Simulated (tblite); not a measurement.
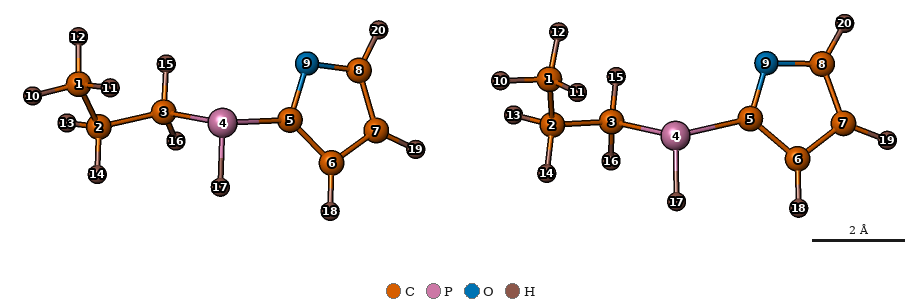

Two geometries of C$_{7}$H$_{11}$OP, drawn at one scale. One is the start of a relaxation, the other its converged end. A ball-and-stick model, seen at a tilt.

All numbers below come from GFN2-xTB geometry optimisation, gas phase (tblite 0.8.0). 

**Which geometry has the lower energy?**

The left one is the relaxed one. H16 moves most after the best rigid fit: 0.70 Å. Largest moves by element: H 0.70 Å, P 0.51 Å, C 0.42 Å, O 0.12 Å. Among the contacts that change: P4–H17 1.465 → 1.401 Å, C1–H10 1.126 → 1.087 Å, P4–C5 1.846 → 1.808 Å, C2–H14 1.124 → 1.093 Å. Bond angles that change, for instance: C3–P4–C5 110.4° → 97.5°, C5–P4–H17 105.8° → 93.5°, C3–P4–H17 108.0° → 95.6°. After 122 geometry steps the energy has fallen by 0.841 eV. Cost: 1.4 s on 1 thread of Arm Neoverse N1, with other jobs on the host.
